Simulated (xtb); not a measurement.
# GFN1-xTB run of CH2BF3O (SMILES OC(F)B(F)F)

What is the vertical ionisation energy of CH2BF3O at GFN1-xTB? 

The results are computed with xtb 6.7.1.

18 further runs of the same task are left out: 18 set aside as unsound or not needed.

## Step 1: The system as given

The species is CH2BF3O (8 atoms), meant as a singlet with charge 0. As SMILES, `OC(F)B(F)F`. The coordinates come from a PBE0-D4/def2-TZVP relaxation. This is one conformer, not always the lowest.

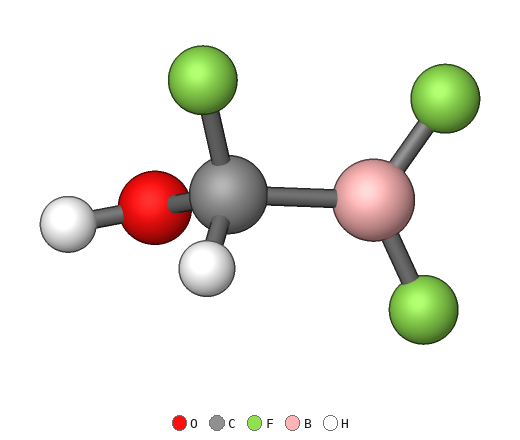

The structure, seen from a chosen angle (oxygen red, carbon grey, fluorine green, boron pink, hydrogen white).

## Step 2: Energy and forces at GFN1-xTB

Input file geom.xyz:

```xyz
8

O     -0.197300    -1.323900     0.466200
C      0.446500    -0.164100     0.086400
F      1.166700     0.362800     1.146700
B     -0.673500     0.866000    -0.392200
F     -1.258000     0.689100    -1.556000
F     -1.023000     1.898300     0.333000
H      0.445400    -2.033100     0.566400
H      1.185400    -0.352200    -0.706200
```

Launch:

```
$ xtb --gfn 1 --grad -P 1 -- geom.xyz | tee geom.out
```

Standard output:

```text
* xtb version 6.7.1
[...]
          :  # basis functions                  28          :
[...]
          :  # electrons                        36          :
[...]
          :  Hamiltonian                  GFN1-xTB          :
[...]
          :  net charge                          0          :
          :  unpaired electrons                  0          :
[...]
   *** convergence criteria satisfied after 11 iterations ***
[...]
         ::                     SUMMARY                     ::
         :::::::::::::::::::::::::::::::::::::::::::::::::::::
         :: total energy             -24.809903909944 Eh    ::
         :: gradient norm              0.021488911371 Eh/a0 ::
         :: HOMO-LUMO gap              5.945998584315 eV    ::
         ::.................................................::
         :: SCC energy               -24.910233864850 Eh    ::
         :: -> electrostatic           0.099005664340 Eh    ::
         :: repulsion energy           0.102056011400 Eh    ::
         :: dispersion energy         -0.001726056494 Eh    ::
         :: halogen bond corr.         0.000000000000 Eh    ::
         :: add. restraining           0.000000000000 Eh    ::
         :: total charge              -0.000000000000 e     ::
         :::::::::::::::::::::::::::::::::::::::::::::::::::::
[...]
        18        2.0000           -0.4804030             -13.0724 (HOMO)
        19                         -0.2618916              -7.1264 (LUMO)
[...]
     #   Z sym  total        # sym  WBO       # sym  WBO       # sym  WBO
 ---------------------------------------------------------------------------
     1   8 O    1.951 --     2 C    1.004     7 H    0.861
     2   6 C    3.817 --     1 O    1.004     8 H    0.952     4 B    0.927
                             3 F    0.877
     3   9 F    0.981 --     2 C    0.877
     4   5 B    3.129 --     6 F    1.085     5 F    1.062     2 C    0.927
     5   9 F    1.161 --     4 B    1.062
     6   9 F    1.184 --     4 B    1.085
     7   1 H    0.881 --     1 O    0.861
     8   1 H    1.015 --     2 C    0.952
 ---------------------------------------------------------------------------
[...]
          | TOTAL ENERGY              -24.809903909944 Eh   |
          | GRADIENT NORM               0.021488911371 Eh/α |
          | HOMO-LUMO GAP               5.945998584315 eV   |
           -------------------------------------------------
[...]
```

Standard error:

```text
normal termination of xtb
```

Run time: 0.039 s. Hardware: 1 thread of Intel Xeon Platinum 8259CL at 2.50GHz (Skylake/Cascade Lake), shared host.

## Step 3: The doublet cation

Input file start.xyz:

```xyz
8

O     -0.19730000    -1.32390000     0.46620000
C      0.44650000    -0.16410000     0.08640000
F      1.16670000     0.36280000     1.14670000
B     -0.67350000     0.86600000    -0.39220000
F     -1.25800000     0.68910000    -1.55600000
F     -1.02300000     1.89830000     0.33300000
H      0.44540000    -2.03310000     0.56640000
H      1.18540000    -0.35220000    -0.70620000
```

Launch:

```
$ xtb start.xyz --json --gfn1 --chrg 1 -u 1 --grad --parallel 1 > out.txt 2> xtb.err
```

Standard output:

```text
* xtb version 6.7.1
[...]
[WARNING] Please study the warnings concerning your input carefully
-1- prog_main_parseArguments: The use of '--gfn1' is discouraged, please use '--gfn 1' next time
########################################################################
[...]
          :  # basis functions                  28          :
[...]
          :  # electrons                        35          :
[...]
          :  Hamiltonian                  GFN1-xTB          :
[...]
          :  net charge                          1          :
          :  unpaired electrons                  1          :
[...]
   *** convergence criteria satisfied after 11 iterations ***
[...]
         ::                     SUMMARY                     ::
         :::::::::::::::::::::::::::::::::::::::::::::::::::::
         :: total energy             -24.192823442404 Eh    ::
         :: gradient norm              0.122668732113 Eh/a0 ::
         :: HOMO-LUMO gap              6.222584821374 eV    ::
         ::.................................................::
         :: SCC energy               -24.293153397310 Eh    ::
         :: -> electrostatic           0.216893805159 Eh    ::
         :: repulsion energy           0.102056011400 Eh    ::
         :: dispersion energy         -0.001726056494 Eh    ::
         :: halogen bond corr.         0.000000000000 Eh    ::
         :: add. restraining           0.000000000000 Eh    ::
         :: total charge               1.000000000000 e     ::
         :::::::::::::::::::::::::::::::::::::::::::::::::::::
[...]
        18        1.0000           -0.7532515             -20.4970 (HOMO)
        19                         -0.5245757             -14.2744 (LUMO)
[...]
     #   Z sym  total        # sym  WBO       # sym  WBO       # sym  WBO
 ---------------------------------------------------------------------------
     1   8 O    2.079 --     2 C    1.134     7 H    0.751
     2   6 C    3.750 --     1 O    1.134     3 F    1.014     8 H    0.845
                             4 B    0.679
     3   9 F    1.262 --     2 C    1.014
     4   5 B    3.109 --     6 F    1.176     5 F    1.156     2 C    0.679
     5   9 F    1.344 --     4 B    1.156
     6   9 F    1.370 --     4 B    1.176
     7   1 H    0.793 --     1 O    0.751
     8   1 H    0.964 --     2 C    0.845
 ---------------------------------------------------------------------------
[...]
          | TOTAL ENERGY              -24.192823442404 Eh   |
          | GRADIENT NORM               0.122668732113 Eh/α |
          | HOMO-LUMO GAP               6.222584821374 eV   |
           -------------------------------------------------
[...]
```

Standard error:

```text
normal termination of xtb
```

Wall time 0.039 s (1 thread of Intel Xeon Platinum 8259CL at 2.50GHz (Skylake/Cascade Lake), shared host).

## Step 4: Outcome

Level: GFN1-xTB.

| quantity | value |
| --- | --- |
| singlet CH2BF3O: total energy | -24.80990 Eh |
| singlet CH2BF3O: dipole moment | 3.23 D |
| singlet CH2BF3O: HOMO energy | -13.07 eV |
| singlet CH2BF3O: LUMO energy | -7.13 eV |
| singlet CH2BF3O: HOMO–LUMO gap | 5.95 eV |
| singlet CH2BF3O: dispersion energy | -4.53 kJ/mol |
| singlet CH2BF3O: largest force on an atom | 0.662 eV/Å |
| doublet cation: total energy | -24.19282 Eh |
| doublet cation: HOMO energy (partly filled) | -20.50 eV |
| doublet cation: LUMO energy | -14.27 eV |
| doublet cation: dispersion energy | -4.53 kJ/mol |
| doublet cation: largest force on an atom | 3.857 eV/Å |
| vertical ionisation energy (to the doublet cation) | 16.792 eV |

What this shows: Removing an electron at fixed nuclei costs 16.79 eV (387 kcal/mol). The largest force (singlet CH2BF3O) is 0.66 eV/Å: the shape isn't a stationary point for this species at this level. xTB total energies overstate such differences by several eV unless an empirical shift is taken off; none is applied here.
